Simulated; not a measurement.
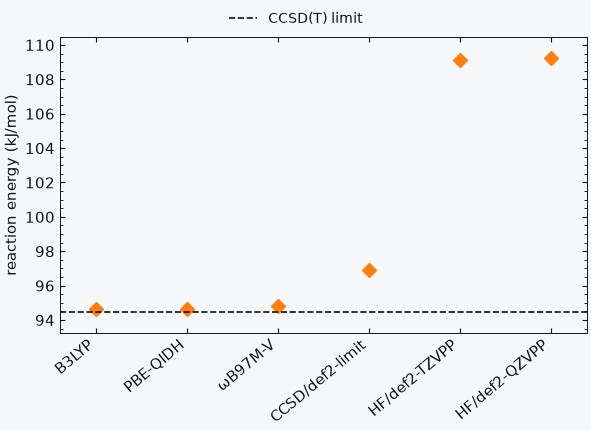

Electronic reaction energy of GaN₂H₅S ([NH2][Ga]([NH2])[SH]) + CH₅FO₂Si (CO[SiH](O)F) → CH₇GaN₂O (C[O][Ga]([NH2])[NH2]) + SiH₃SOF (O[SiH](F)S) (SMILES in brackets) at several levels (functionals in def2-TZVPP unless a basis is named), isolated molecules at PBE0-D4 triple-zeta geometries, minima by their frequencies, no zero-point or thermal terms. The line is frozen-core CCSD(T) at the basis limit (MP2 extrapolated from triple and quadruple zeta, plus CCSD(T) less MP2 in a smaller set). PBE-QIDH holds a correlation term that converges slowly with the basis, so part of the distance to the limit is basis error. No dispersion term is added to B3LYP and PBE-QIDH.

> Which level comes closest to the line (CCSD(T) limit), and which misses most?

Closest B3LYP (94.6 kJ/mol) and PBE-QIDH (94.7 kJ/mol), against 94.4 kJ/mol; farthest HF/def2-QZVPP (109.3 kJ/mol).

> What do zero-point energy and temperature add?

Zero-point change −1.2 kJ/mol; at 298.15 K and 1 bar the CCSD(T) limit plus thermal terms gives an enthalpy of reaction of 92.7 and a free energy of 93.0 kJ/mol (harmonic PBE0-D4 modes, ideal gas).

Known limits of this run: no scalar relativity up to krypton; outer-core shells are correlated without core-valence functions, which makes the correlated values less sure; one conformer of each flexible molecule.
